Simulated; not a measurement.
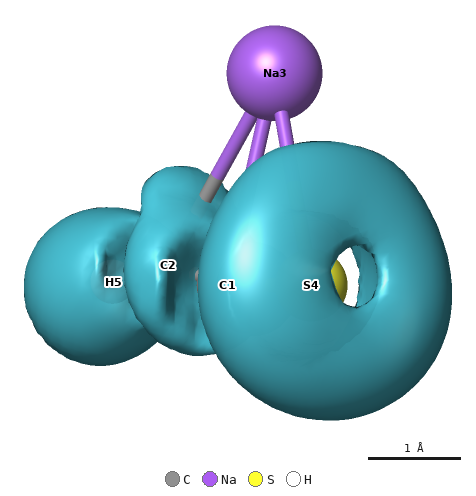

C$_{2}$HNaS. Isosurface of the electron localisation function at 0.8 (cyan), seen at an oblique angle. Core shells and regions of very low density are left out.

Geometry: r2SCAN-D4/def2-SVP.

Theory: isolated molecule in a Gaussian basis; Kohn-Sham density functional theory, functional PBE0.

```xyz
5

C    -2.5113    2.1837    1.1738
C    -1.5061    1.6428    0.6706
Na   -1.1860    4.0878    1.6325
S    -3.6624    3.1407    1.8948
H    -0.8996    0.8960    0.1866
```

Q: Identify the bonds, lone pairs and shells in this picture.

A: At this value the surface marks out one region between bonded C–C atoms (shared pairs), one region between bonded C–S atoms (shared pairs), one region around a hydrogen nucleus and one region wrapped around S (its valence shell). Profiles from the grid: C–C (1.25 Å): the ELF peaks at about 0.85 between the atoms (a multiple bond). C–S (1.66 Å): the ELF peaks at about 0.90 between the atoms; a covalent bond.

Cost: the run behind this (5 atoms in its input) took 7.2 s of wall time on one thread of Arm Neoverse V1. The command was `dft run input.yaml --threads 1 --pin off --max-ram 2610MiB --events-out events.jsonl --progress --plain --runs-dir runs`. The host was shared, so the time is rough. The program was a development build.
